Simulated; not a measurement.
**H$_{6}$O$_{3}$Si$_{2}$ (SMILES O[SiH2]O[SiH2]O): density, localisation and related maps**

Input file:

```
crystal:
  periodic: [false, false, false]
  atoms:
    - {symbol: O, position_ang: [-1.461216, -1.354436, -0.182202]}
    - {symbol: Si, position_ang: [-0.288168, -1.223524, 0.962983]}
    - {symbol: O, position_ang: [0.559450, 0.158765, 0.786752]}
    - {symbol: Si, position_ang: [1.000259, 1.237813, -0.361051]}
    - {symbol: O, position_ang: [-0.211267, 1.513776, -1.431061]}
    - {symbol: H, position_ang: [-2.243694, -0.811037, -0.075331]}
    - {symbol: H, position_ang: [0.595702, -2.388244, 0.744306]}
    - {symbol: H, position_ang: [-0.873871, -1.207545, 2.324657]}
    - {symbol: H, position_ang: [1.266235, 2.534353, 0.292099]}
    - {symbol: H, position_ang: [2.200940, 0.702952, -1.052755]}
    - {symbol: H, position_ang: [-0.479069, 0.780027, -1.987697]}
basis:
  gaussian: {orbitals: def2-TZVPP}
hamiltonian: {xc: pbe0, dispersion: d4}
output: {orbitals: {seedname: orbitals}}
```

Run with:

```sh
dft run in.yaml --threads 4 --pin off --events-out ev --progress --plain --max-ram 10444MiB
```

Geometry: PBE0-D4/def2-TZVP.

Level of theory: RKS PBE0-D4/def2-TZVPP.

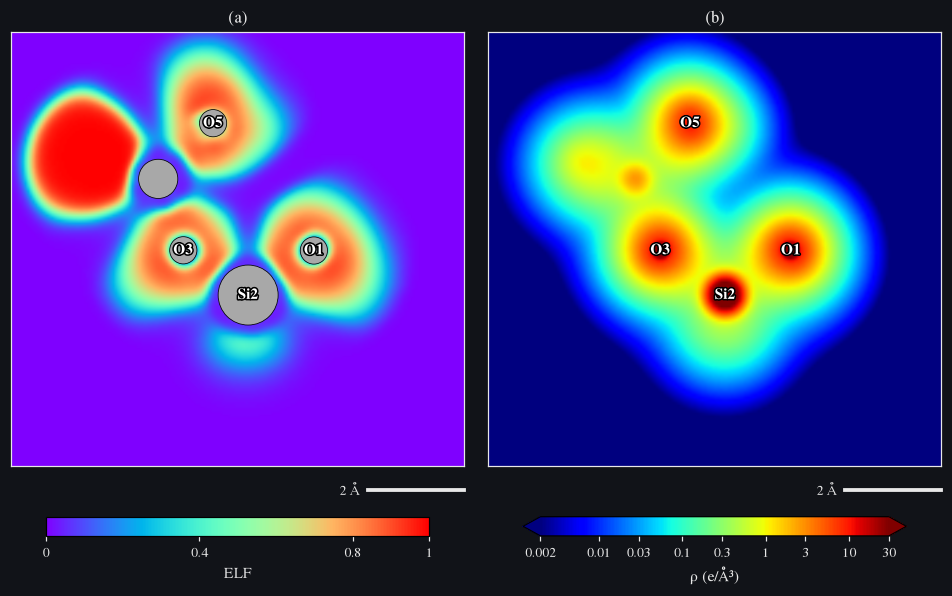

Figure 1. (a) electron localisation function; (b) electron density on the plane of atoms O1, Si2 and O3. Grey discs cover the atomic cores in the ELF map.

**What do the fields say about this system?**

- The section cuts through O and Si sites.
- Si–O (1.63 Å): ρ at the midpoint is about 1.2 e/Å³; the ELF peaks at about 0.85 between the atoms; a polar covalent bond.
- The ELF also peaks beside O1, O3 and O5, away from the bonds: lone-pair regions.

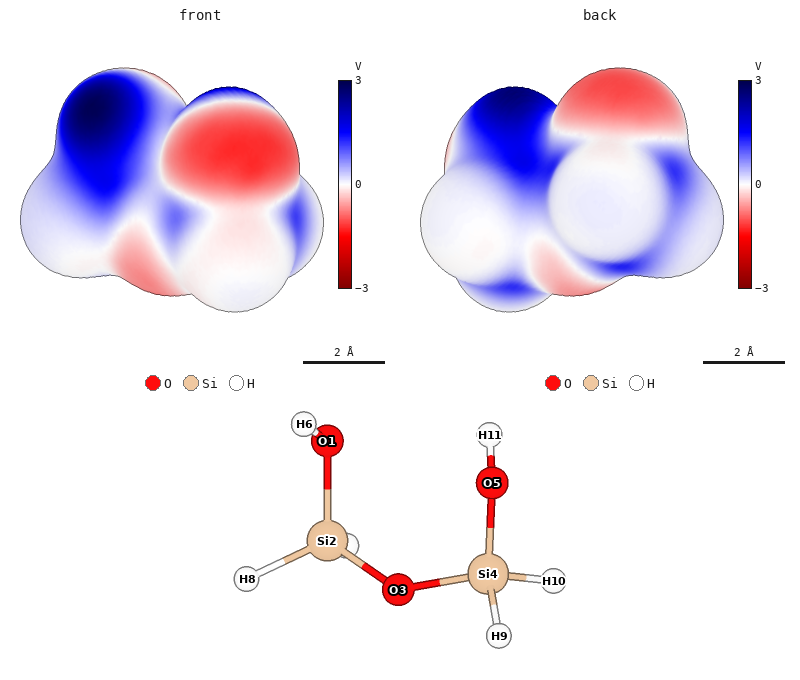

Figure 2. The molecular electrostatic potential painted on the density surface at 0.002 e/bohr³, seen from the front and from behind; the colour scale runs from red (negative) to blue (positive). The bare structure is drawn below in the same view.

**Which sites attract a positive test charge, and which a negative one?**

A positive charge is drawn to the negative regions and a negative charge to the positive ones. The most negative region (about −1.2 V) lies over O5, the most positive (about +2.8 V) over H6. O5 is a likely acceptor of a hydrogen bond.

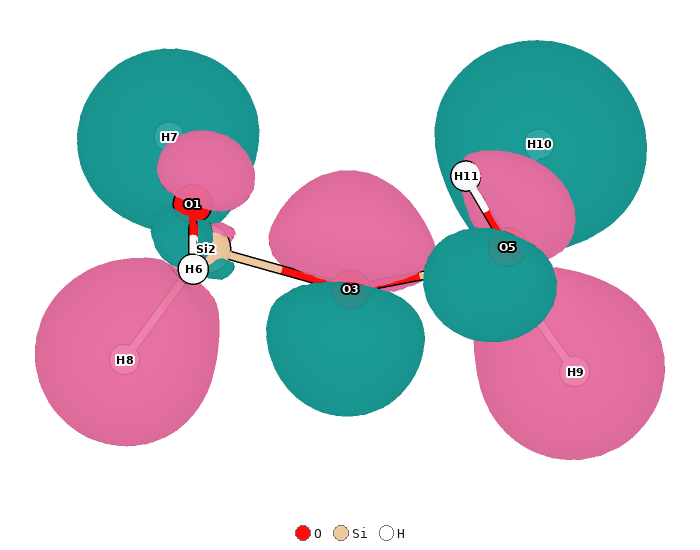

Figure 3. The HOMO at ±0.08 Å⁻³ᐟ² (teal and pink are the two phases), seen from one side.

**What is the character of this orbital?**

By Hirshfeld shares it lies mainly on O3 (about 20 %), Si4 (about 15 %), H10 (about 15 %), Si2 (about 10 %), H9 (about 10 %) and H7 (about 10 %). Its energy is −8.56 eV.

Cost: the PBE0-D4/def2-TZVPP single point behind this (11 atoms in its input) took 3.6 s of wall time on 4 threads of Intel Xeon Platinum 8259CL. The host was shared, so the time is rough. The program was a development build.
